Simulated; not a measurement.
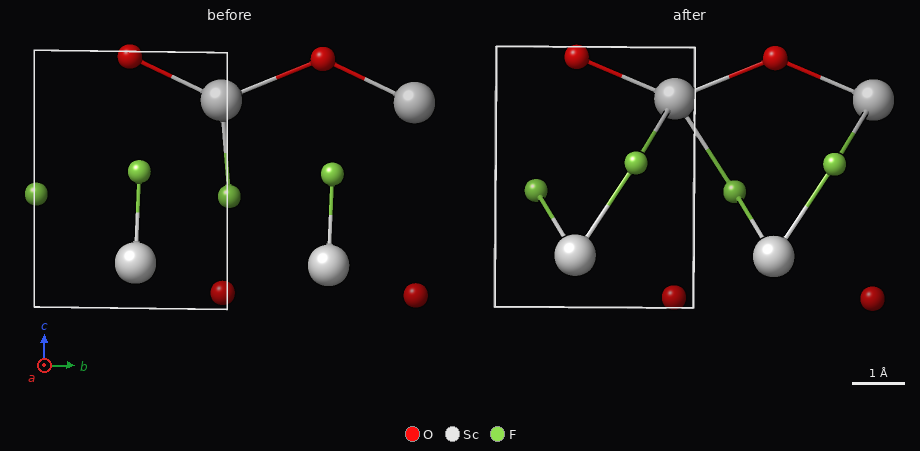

The structure of crystalline ScOF (built on the PbFCl type type) before (left) and after (right) a relaxation, at one scale.

The picture is a ball-and-stick view of the cell of the calculation, reduced to other axes, repeated 1 × 2 × 1 with one cell outlined, seen along the a axis. Lengths and directions refer to the drawn axes.

Case: shaken.

Level of theory: DFT, PBEsol, plane waves, PAW.

The input:
```yaml
crystal:
  lattice:
    - [3.7544018228, -0.0224674772, 0.0241188858]
    - [-0.0224674772, 3.7490283967, 0.0087370506]
    - [0.031907518, 0.0115584776, 4.9923723446]
  atoms:
    - { symbol: O, position: [0.4954013029, 0.4640290906, 0.0196197132] }
    - { symbol: O, position: [-0.023445113, 0.0524058645, -0.0642621765] }
    - { symbol: Sc, position: [0.5249127188, -0.028867726, 0.8235572774] }
    - { symbol: Sc, position: [-0.0303507965, 0.4938878865, 0.1850342453] }
    - { symbol: F, position: [0.5447893892, -0.0316172322, 0.4672244898] }
    - { symbol: F, position: [0.0108808663, 0.4915094295, 0.5601603751] }
kpoints:
  mp_grid: { grid: [6, 6, 4] }
hamiltonian:
  xc: pbesol
scf:
  occupations: { method: fermi_dirac, width: 0.05 }
relax:
  f_tol: 0.01
  cell: {}
  max_steps: 120
```

Launched with:
```bash
dft run input.yaml --threads 2 --pin off --max-ram 2211MiB --backend cpu --events-out ev --progress --plain --runs-dir out
```

### Describe what moved and what it gained.

After 10 accepted moves (12 points after the start) the energy has fallen by 315 meV per atom. The largest force component goes from 3.9 to 0.0015 eV/Å. Pressure: 11.19 GPa at the start and −0.01 GPa at the end. At 2 points the geometry stayed and the basis and grid were re-selected for the new cell (energy shift of 0.3 meV per atom at most each time). F6 moves most relative to the cell: 0.75 Å along +b. Largest moves by element: F 0.75 Å, Sc 0.50 Å, O 0.37 Å. Cell: a 3.749 → 3.384 Å (−9.7 %), b 3.755 → 3.861 Å (+2.8 %), c 4.992 → 5.063 Å (+1.4 %), α 90.7° → 90.0°, β 90.3° → 90.0°, γ 90.7° → 90.0°. Volume −5.8 %. Among the contacts that change: Sc3–F6 3.065 → 2.240 Å, Sc3–F6 (another image) 2.948 → 2.240 Å, Sc4–F5 2.873 → 2.240 Å, Sc4–F5 (another image) 2.780 → 2.240 Å. New bonds form, among them: Sc3–F6 (2.95 → 2.24 Å), Sc3–F6 (3.06 → 2.24 Å), Sc4–F5 (2.78 → 2.24 Å), Sc4–F5 (2.87 → 2.24 Å). Bond angles that change, for instance: O2–Sc3–F5 106.8° → 145.8°, O1–Sc4–F6 107.3° → 79.3°, O2–Sc3–F5 106.4° → 79.3°. The space group (tolerance 0.01 Å) goes from P1 (No. 1) to Pmn2_1 (No. 31). Cost: 54 s on 2 threads of Intel(R) Xeon(R) Platinum 8488C (Sapphire Rapids), on a shared host, peak memory 0.48 GiB.
